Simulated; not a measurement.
# Bands of H-GeGe-H chair bilayer along high-symmetry lines in an electric field

H-GeGe-H chair bilayer, with a = 4.046 Å in the plane. A PBE calculation by the program (a plane-wave cutoff of 420 eV and 12 × 12 × 1 k-points). The field stands at right angles to the layer. Each panel has its zero at its own valence-band top.

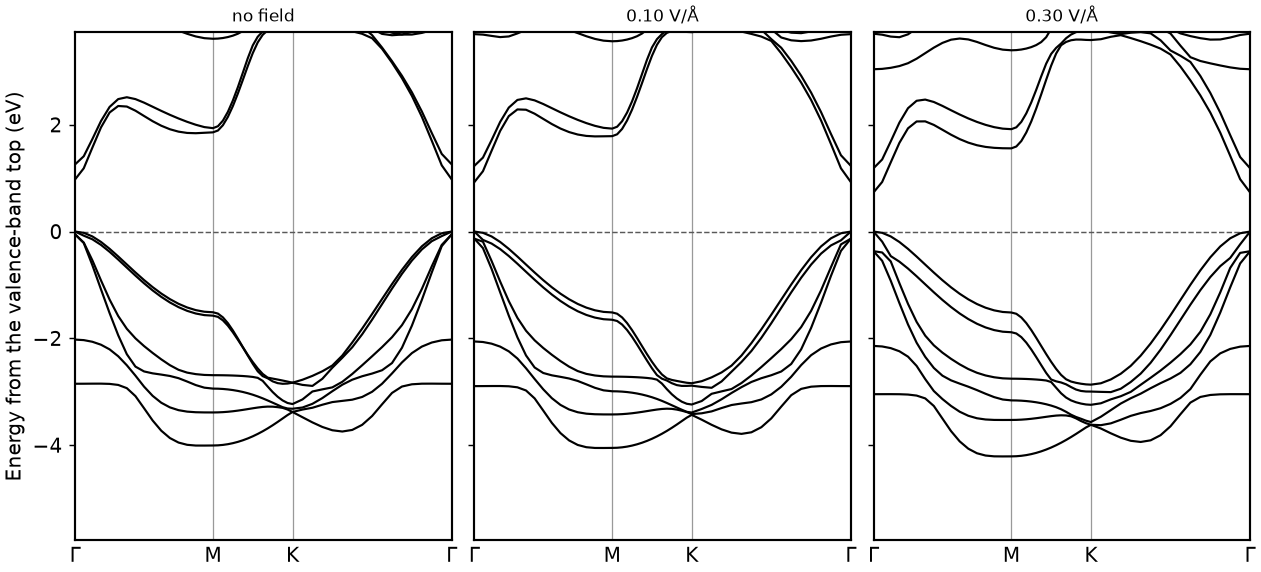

| field | gap on the path (eV) | smallest vertical gap (eV) | valence top | conduction bottom |
| --- | --- | --- | --- | --- |
| no field | 0.98 | 0.98 | Γ | Γ |
| 0.10 V/Å | 0.93 | 0.93 | Γ | Γ |
| 0.30 V/Å | 0.73 | 0.73 | Γ | Γ |

The gap on this path is largest with no field, 0.98 eV, and smallest with 0.30 V/Å, 0.73 eV. Gaps from PBE tend to fall short of measured ones, often by a third or more. The run leaves out spin–orbit coupling, which splits some of these bands by up to a few tenths of an eV.

What the underlying runs cost (PBE-D3(BJ), GeH, 8 atoms, k-mesh 12×12×1, cutoff 420 eV), all on 2 threads of Arm Neoverse N1, shared host:

| run | runs | wall time |
| --- | --- | --- |
| SCF, bands and DOS | 1 | 53 s |
| SCF and bands | 2 | 54 to 57 s each |
